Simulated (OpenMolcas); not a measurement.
Single-point calculation of CH₄AlN (part 3 of 3)

The same run, continued: CH₄AlN, SMILES N=[CH][AlH2]; FNO-MP2/ANO-XS-VDZ, RHF, DKH2, in an applied electric field (OpenMolcas 26.06). The atoms were displaced at random from an optimised geometry.

Geometry of the input (Å):
```
N  -1.4205  -0.7093  -0.0516
C  -0.4002  -0.1829  -0.5626
Al 1.0244  0.4572  0.5871
H  -2.1545  -0.9462  -0.6224
H  -0.2969  -0.1605  -1.6412
H  0.8825  0.4036  2.2087
H  2.4205  1.0392  -0.0411
```

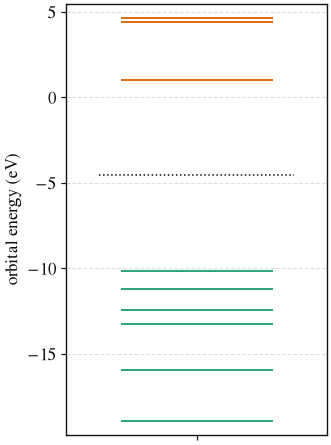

Fig. 1: Orbital energies near the frontier (SCF reference); the dotted line parts filled from empty levels, and levels within 0.02 eV of each other stand side by side. Highest filled −10.16 eV, lowest empty 1.03 eV, 11.19 eV apart.

**Key numbers**

| quantity | value |
| --- | --- |
| outcome | converged |
| total energy | −337.089835 hartree |
| SCF energy | −336.906876 hartree |
| correlation energy | −0.182959 hartree |
| basis functions | 39 |
| HOMO of the SCF reference | −10.16 eV |
| LUMO of the SCF reference | 1.03 eV |
| wall time | 2 s |
| peak memory | 0.082 GiB |

Hardware used: one thread of Arm Neoverse V1. The host was shared with other jobs.
